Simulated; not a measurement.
Single-point calculation of TiSi

- system: TiSi (F-43m, 2 atoms in the cell)
- method: DFT HSE06, scalar-relativistic, plane waves, PAW, no spin polarisation (unnamed code)

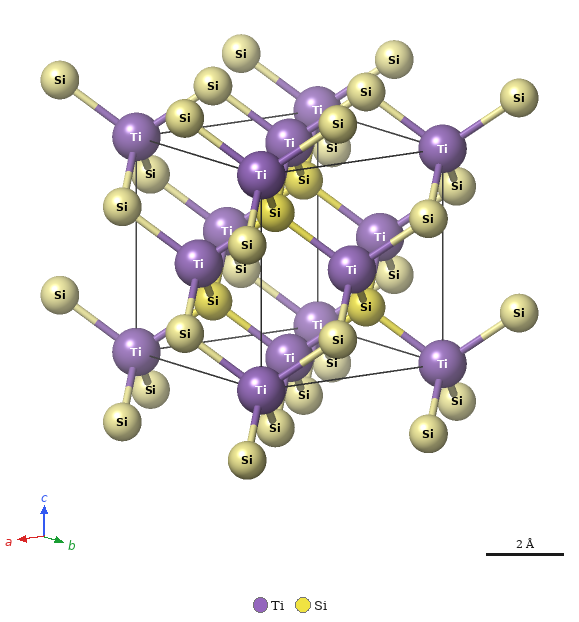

Fig. 1: The input geometry (ball-and-stick view of the cell 4 times as large as that of the calculation, set on its symmetry axes, seen at an oblique angle; neighbours outside the cell are drawn fainter). An atom can appear more than once, as a periodic image.

### Input file
```yaml
crystal:
  lattice:
    - [0.0, 2.8926396699, 2.8926396699]
    - [2.8926396699, 0.0, 2.8926396699]
    - [2.8926396699, 2.8926396699, 0.0]
  atoms:
    - { symbol: Ti, position: [0.0, 0.0, 0.0] }
    - { symbol: Si, position: [0.25, 0.25, 0.25] }
basis:
  ecutwfc: 420
kpoints:
  mp_grid: { grid: [6, 6, 6] }
hamiltonian:
  xc: hse06
scf:
  occupations: { method: gaussian, width: 0.05 }
output:
  forces: true
  stress: true
  eigenvalues: true
```

Launch command:
```bash
dft run input.yaml --threads 4 --pin off --max-ram 12288MiB --backend cpu --events-out ev --progress --plain --runs-dir out
```

### Output
```
Warning: output.stress: scf.convergence.dr2_threshold = 1e-7 eV (the SCF's general default) is looser than the 2e-10 eV advised for a printed stress (1e-10 eV for each atom of the cell: 2). What an SCF threshold leaves in a stress goes as its square root, and in the free energy as the threshold itself, and one threshold admits the most on a small cell: of the crystals measured, under no hybrid functional and no lock of the moments, on runs that ended without the residual-converged pass, on stresses that held no estimate of that error, the worst erred by over 100 MPa in a component at 1e-7 eV an atom and by under 5 at 1e-10. Set scf.convergence.dr2_threshold to 2e-10 eV or tighter. The threshold is an SCF's pass mark: one that does not reach it within its budget of iterations ends unconverged, or closes short of it on a stop that the run arms, and scf.convergence.dr2_threshold's page says what that costs each kind of run
Warning: output.stress: scf.exx.energy_threshold = 1e-6 eV is looser than the 2e-8 eV advised for a stress under a hybrid functional (1e-8 eV for each atom of the cell: 2). Every SCF of the exchange loop can meet its threshold on dr2 while the loop round them stops early: no threshold on dr2 bounds what that leaves in the stress. Set scf.exx.energy_threshold to 2e-8 eV or tighter. The threshold is the loop's pass mark: a loop that does not reach it within its budget of cycles ends unconverged, and scf.exx.energy_threshold's page has the law
Engine: dft, aarch64-unknown-linux-gnu
Pseudopotentials: kind: paw
Pseudopotential: Ti, paw, valence charge 12, recommended cutoff 420 eV (normal), Ti.paw
Pseudopotential: Si, paw, valence charge 4, recommended cutoff 420 eV (normal), Si.paw
Functional definition: HSE06
  parameter a = 0.25
  parameter omega = 0.11/bohr
  exchange = pbe_x - a*pbe_x_sr(omega) + a*exact_x_sr(omega)
  correlation = pbe_c
Crystal: 2 atoms, lattice volume = 48.408 Å³
Basis set: ecut = 420 eV, 941 PW (Γ), exchange–correlation on 60×60×60 points (8 copies of the dense FFT grid, shifted against one another)
Bands: 12, of which v1, the nominal top of the filled ones, is band 8 counted from 1 (7 counted from 0)
Symmetry: 24 space group operations
Space group: F-43m (ITA 216), of the structure as read, at distance tolerance 3.6e-5 Å
k-points: 16 of 216 (time reversal used)
Non-local potential: Ti, projectors of the file, l = 0: 3, l = 1: 2, l = 2: 3, l = 3: 1
Non-local potential: Si, projectors of the file, l = 0: 2, l = 1: 2, l = 2: 2
PAW form: soft (Blöchl's): semilocal exchange-correlation on the pseudo side does not see the compensation charge
PAW frozen core: Ti, regenerated for the run's functional, and the local potential with it (the file was generated under x = pbe(κ = 0.804, μ = 0.2195149727645171), c = pbe(β = 0.06672455060314922))
PAW frozen core: Si, regenerated for the run's functional, and the local potential with it (the file was generated under x = pbe(κ = 0.804, μ = 0.2195149727645171), c = pbe(β = 0.06672455060314922))
PAW one-centre angular grid: Ti, 590 points (default); XC on 64 Gauss nodes
PAW one-centre angular grid: Si, 110 points (default); XC on 64 Gauss nodes
Initial density: superposition of atomic densities (neutral atoms: chi_scale 0, normalization atom), corrected by the library's trained network
Initial wavefunctions: pseudopotential atomic-orbital guess
Functional: x = pbe(κ = 0.804, μ = 0.2195149727645171), c = pbe(β = 0.06672455060314922), warm-up for x = pbe(κ = 0.804, μ = 0.2195149727645171) + 0.25 (exact − pbe) at short range (hse, ω = 0.20786987370883472 Å⁻¹), c = pbe(β = 0.06672455060314922); HSE06 as pw.x's `hse` composes it (authors' and Libxc's form: `xc: wpbeh`)
SCF iter   1: F=—  HF=-3134.276092 eV  |F-HF|=—  |Δ(HF+E_count)|=         —  Δρ=5.99e-3  dr2=2.79e-2  ethr=1.77e-3  ⟨swp⟩=5.9  Hψ=818  notcnv=0
preconditioner: auto → none  [insulator: Δε(μ)=0.194 eV  Ē_g=4.349 eV  σ=0.050 eV  W_gap=0.99  n_scr=14 (ndim 8)  ℏωp=15.1 eV  f_vac=0.000  D(μ)=0.02/eV (n_scr^D=0)]
SCF iter   2: F=—  HF=-3134.272826 eV  |F-HF|=—  |Δ(HF+E_count)|=   3.27e-3  Δρ=2.35e-3  dr2=3.93e-3  ethr=1.74e-4  ⟨swp⟩=2.8  Hψ=397  notcnv=0  defer=1
SCF iter   3: F=—  HF=-3134.273194 eV  |F-HF|=—  |Δ(HF+E_count)|=   3.69e-4  Δρ=7.69e-4  dr2=4.32e-4  ethr=2.46e-5  ⟨swp⟩=4.2  Hψ=506  notcnv=0  defer=2
SCF iter   4: F=—  HF=-3134.273147 eV  |F-HF|=—  |Δ(HF+E_count)|=   4.75e-5  Δρ=3.08e-4  dr2=6.65e-5  ethr=2.70e-6  ⟨swp⟩=2.6  Hψ=335  notcnv=0  defer=1
SCF iter   5: F=—  HF=-3134.273155 eV  |F-HF|=—  |Δ(HF+E_count)|=   8.44e-6  Δρ=1.11e-4  dr2=1.09e-5  ethr=4.16e-7  ⟨swp⟩=4.5  Hψ=414  notcnv=0
SCF iter   6: F=—  HF=-3134.273154 eV  |F-HF|=—  |Δ(HF+E_count)|=   9.72e-7  Δρ=7.53e-5  dr2=4.78e-6  ethr=6.81e-8  ⟨swp⟩=2.1  Hψ=324  notcnv=0
iter 7 solved again at ethr=8.81e-10 eV; its pass at ethr=2.99e-8 eV (dr2=1.41e-7 eV) is discarded
SCF iter   7: F=-3134.273154 eV  HF=-3134.273154 eV  |F-HF|=7.79e-8  |Δ(HF+E_count)|=   5.34e-7  Δρ=1.07e-5  dr2=9.52e-8  ethr=8.81e-10  ⟨swp⟩=4.3  Hψ=782  notcnv=0
eigensolver tolerance schedule: the retry pair's looser diagonalisation over-reported the residual by 0.48 of it (diagonalisation noise at 0.50 of the residual, at the tolerance the schedule requests for it); recorded, not acted on — ethr = c·dr2/N_el stays at c = 1.0e-1
SCF 1 converged in 7 iterations: F = -3134.273154 eV  dr2 = 9.52e-8
  greatest PAW one-centre occupation: 0.999 electrons in one spin orbital (limit 2), on the Ti atom at site 0 (counted from 0), in its partial waves of l = 0
Initial density: handed on by an earlier stage of this run
Initial wavefunctions: those handed on with the density
Functional: x = pbe(κ = 0.804, μ = 0.2195149727645171) + 0.25 (exact − pbe) at short range (hse, ω = 0.20786987370883472 Å⁻¹), c = pbe(β = 0.06672455060314922); HSE06 as pw.x's `hse` composes it (authors' and Libxc's form: `xc: wpbeh`)
Exchange kernel: α = 0.2500, screened, ω = 0.2079 Å⁻¹, Wigner–Seitz truncation, v(0) = 1046.7188 eV·Å³, q-mesh 6×6×6, nearest image of the exchange supercell L = 24.54 Å, pair-density grid 18×18×18, without the augmentation charges, whose exchange is taken in its separable form by FFT convolution over the k-point mesh (sized by the pseudopotential files, 24×24×24 at the most), smooth part of the exact exchange by density-matrix convolution
Frozen-core exchange: fock
iter 1 solved again at ethr=1.71e-3 eV; its pass at ethr=1.00e-1 eV (dr2=2.73e-1 eV) is discarded
SCF iter   1: F=—  HF=-3134.110114 eV  |F-HF|=—  |Δ(HF+E_count)|=         —  Δρ=2.64e-2  dr2=5.58e-1  ethr=1.71e-3  ⟨swp⟩=4.1  Hψ=950  notcnv=0
eigensolver tolerance schedule calibrated: the retry pair's looser diagonalisation under-reported the residual by θ = 0.46 (0.26/decade); ethr = c·dr2/N_el runs at the constant in force after the calibration composes with the one it found (an armed cap, an earlier calibration), c = 1.5e-2
preconditioner: auto → none  [insulator: Δε(μ)=0.630 eV  Ē_g=5.693 eV  σ=0.050 eV  W_gap=1.00  n_scr=14 (ndim 8)  ℏωp=15.1 eV  f_vac=0.000  D(μ)=0.00/eV (n_scr^D=0)]
SCF iter   2: F=—  HF=-3134.159491 eV  |F-HF|=—  |Δ(HF+E_count)|=   4.94e-2  Δρ=3.53e-2  dr2=9.13e-1  ethr=4.65e-4  ⟨swp⟩=5.1  Hψ=786  notcnv=0
SCF iter   3: F=—  HF=-3134.001173 eV  |F-HF|=—  |Δ(HF+E_count)|=   1.58e-1  Δρ=7.05e-3  dr2=3.43e-2  ethr=4.65e-4  ⟨swp⟩=4.6  Hψ=674  notcnv=0
SCF iter   4: F=—  HF=-3133.998023 eV  |F-HF|=—  |Δ(HF+E_count)|=   3.15e-3  Δρ=4.32e-3  dr2=1.91e-2  ethr=2.52e-5  ⟨swp⟩=3.0  Hψ=387  notcnv=0
SCF iter   5: F=—  HF=-3134.025613 eV  |F-HF|=—  |Δ(HF+E_count)|=   2.76e-2  Δρ=2.74e-3  dr2=3.46e-3  ethr=1.14e-5  ⟨swp⟩=5.0  Hψ=668  notcnv=0
SCF iter   6: F=—  HF=-3134.030256 eV  |F-HF|=—  |Δ(HF+E_count)|=   4.64e-3  Δρ=3.29e-3  dr2=7.02e-3  ethr=2.43e-6  ⟨swp⟩=4.2  Hψ=574  notcnv=0
SCF iter   7: F=—  HF=-3134.029797 eV  |F-HF|=—  |Δ(HF+E_count)|=   4.60e-4  Δρ=2.79e-3  dr2=5.56e-3  ethr=2.43e-6  ⟨swp⟩=3.0  Hψ=382  notcnv=0
SCF iter   8: F=—  HF=-3134.028654 eV  |F-HF|=—  |Δ(HF+E_count)|=   1.14e-3  Δρ=8.78e-5  dr2=5.15e-5  ethr=2.43e-6  ⟨swp⟩=5.0  Hψ=636  notcnv=0
SCF iter   9: F=—  HF=-3134.029061 eV  |F-HF|=—  |Δ(HF+E_count)|=   4.07e-4  Δρ=3.76e-4  dr2=1.03e-4  ethr=4.35e-9  ⟨swp⟩=5.8  Hψ=783  notcnv=0
SCF iter  10: F=-3134.029039 eV  HF=-3134.029040 eV  |F-HF|=3.83e-7  |Δ(HF+E_count)|=   2.14e-5  Δρ=8.98e-6  dr2=1.31e-6  ethr=4.35e-9  ⟨swp⟩=5.1  Hψ=689  notcnv=0
SCF 2 stopped early in 10 iterations: F = -3134.029039 eV  dr2 = 1.31e-6
hybrid outer 1: dexx = +4.676e-2 eV, tail = 8.95e-5 eV
Exchange kernel: α = 0.2500, screened, ω = 0.2079 Å⁻¹, Wigner–Seitz truncation, v(0) = 1046.7188 eV·Å³, q-mesh 6×6×6, nearest image of the exchange supercell L = 24.54 Å, pair-density grid 18×18×18, without the augmentation charges, whose exchange is taken in its separable form by FFT convolution over the k-point mesh (sized by the pseudopotential files, 24×24×24 at the most), smooth part of the exact exchange by density-matrix convolution
Frozen-core exchange: fock
SCF iter   1: F=—  HF=-3134.028279 eV  |F-HF|=—  |Δ(HF+E_count)|=         —  Δρ=1.34e-4  dr2=8.93e-6  ethr=2.80e-6  ⟨swp⟩=4.0  Hψ=483  notcnv=0
preconditioner: auto → none  [insulator: Δε(μ)=0.607 eV  Ē_g=5.425 eV  σ=0.050 eV  W_gap=1.00  n_scr=14 (ndim 8)  ℏωp=15.1 eV  f_vac=0.000  D(μ)=0.00/eV (n_scr^D=0)]
SCF iter   2: F=—  HF=-3134.028278 eV  |F-HF|=—  |Δ(HF+E_count)|=   1.50e-6  Δρ=3.69e-5  dr2=1.16e-6  ethr=4.89e-8  ⟨swp⟩=3.8  Hψ=373  notcnv=0
SCF iter   3: F=—  HF=-3134.028282 eV  |F-HF|=—  |Δ(HF+E_count)|=   3.83e-6  Δρ=1.41e-5  dr2=1.10e-7  ethr=1.10e-9  ⟨swp⟩=4.7  Hψ=635  notcnv=0
SCF iter   4: F=—  HF=-3134.028282 eV  |F-HF|=—  |Δ(HF+E_count)|=   2.30e-7  Δρ=7.18e-6  dr2=2.97e-8  ethr=4.25e-10  ⟨swp⟩=4.3  Hψ=440  notcnv=0
SCF iter   5: F=-3134.028282 eV  HF=-3134.028282 eV  |F-HF|=4.11e-10  |Δ(HF+E_count)|=   5.06e-9  Δρ=8.84e-7  dr2=4.43e-9  ethr=1.47e-10  ⟨swp⟩=2.9  Hψ=364  notcnv=0
SCF 3 converged in 5 iterations: F = -3134.028282 eV  dr2 = 4.43e-9
  Residual-converged pass: ⟨swp⟩=3.4  Hψ=434  notcnv=0  max |occ|·‖R‖ = 2.4e-6 eV (tolerance 2.4e-6 eV)  dr2=4.10e-9  dr2_onsite=1.67e-11  max |Δocc| = 6.0e-25
```

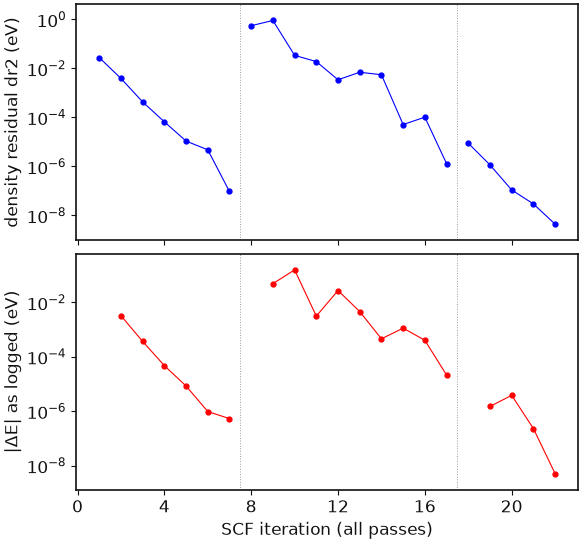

Fig. 2: Convergence of the self-consistent field: density residual dr2 and size of the energy change against the SCF iteration. The run starts with a semilocal functional; after that each stretch between dotted lines is one SCF of the hybrid functional between two exact rebuilds of the exchange operator by the outer loop. Early passes are stopped at a loose threshold. The passes take 7, 10 and 5 iterations.

```
hybrid outer 2: dexx = +5.676e-6 eV, tail = 4.15e-8 eV, Δε = 1.94e-3 eV (about 4.65e-5 eV left of the loop's levels)
hybrid SCF converged: 2 outer / 15 inner (+7 warm-up), last move |dexx| = 5.68e-6 eV, tail = 4.15e-8 eV
Stability not checked: this state was not tested for a lower state beside it, because the functional holds exact exchange (a hybrid, or Hartree-Fock), whose exchange loop this test does not read (fock_operator; see scf.lower_state_search)
Free energy (F): -3134.028282 eV
Frozen-core exchange: fock
Harris-Foulkes:  -3134.028282 eV  (|F-HF|=4.11e-10)
Internal energy: -3134.028282 eV  (E = F + TS)
E sigma→0 (E₀):  -3134.028282 eV
Fermi energy:    5.859563 eV
--- Per-component energies (eV) ---
  E_band       = -272.260302
  E_kinetic    = 309.120626
  E_local      = -1265.541665  (includes V_loc(G=0)·N_el)
  E_nonlocal   = 32.870468
  E_hartree    = 508.750566
  E_xc         = -122.387775
  E_vxc        = -133.854769  (∫ρ·V_xc dr)
  E_exx        = -44.411702  (= α·E_x^exact, valence–valence)
  E_paw        = -1543.445245  (= ΣΔE_a)
  E_vpaw       = -143.532045  (= ΣTr[D̂ρ^β])
  E_aug_tail   = 0.000104  (compensation charges beyond the density's cutoff)
  E_ewald      = -1008.752599
  E_core_change = -0.231054  (= ΣΔE_core)
  E_smearing   = -0.000000  (= −TS)
  E_closure    = -0.000007  (closes the sum)
  Σ components = -3134.028282   (vs F -3134.028282, Δ=-4.55e-13)
--- Forces (eV/Å), atoms counted from 1 ---
  atom   1  Ti     0.00000000    -0.00000000    -0.00000000
  atom   2  Si     0.00000000    -0.00000000     0.00000000
  max |Σ_I F_I| component: 4.81e-16 eV/Å
--- Stress (GPa, compression-positive) ---
       -0.154455      -0.000000      -0.000000
       -0.000000      -0.154455       0.000000
       -0.000000       0.000000      -0.154455
  P = ⅓ Tr σ = -0.1545 GPa (-1.545 kbar)
--- Band table (eV; the first three rows and the last of 16) ---
  k-point 0: bands = ["-55.9293", "-30.5387", "-30.5387", "-30.5387", "-3.2369", "4.4756", "4.4756", "4.4756", "7.8000", "7.8000", "12.0573", "12.8915"]
  k-point 1: bands = ["-55.9289", "-30.5476", "-30.5407", "-30.5407", "-2.9105", "4.0869", "4.6009", "4.6009", "7.7140", "7.7140", "10.6839", "12.2859"]
  k-point 2: bands = ["-55.9279", "-30.5657", "-30.5446", "-30.5446", "-2.1115", "3.2743", "4.8159", "4.8159", "7.7428", "7.7428", "8.5757", "11.2560"]
  k-point 15: bands = ["-55.9268", "-30.5684", "-30.5601", "-30.5568", "-0.9966", "3.3095", "4.7525", "5.4438", "6.1643", "7.3203", "8.3954", "8.5555"]
```

### Results in brief

| quantity | value |
| --- | --- |
| outcome | converged |
| space group (tolerance 0.01 Å) | F-43m (216) |
| electrons treated | 16 |
| free energy | −3134.0283 eV |
| Fermi energy | 5.860 eV |
| gap on the k-point mesh | 0.61 eV |
| pressure | −0.15 GPa |
| largest force (length of the vector) | under 0.001 eV/Å |
| hardware | 4 threads of Arm Neoverse V1, 24 GiB of memory available, shared host |
| wall time | 12 s (CPU time 42 s) |
| peak memory | 1.3 GiB |

Warnings of the run: the exchange loop's threshold is looser than advised for the stress; the SCF threshold is looser than advised for the printed stress.
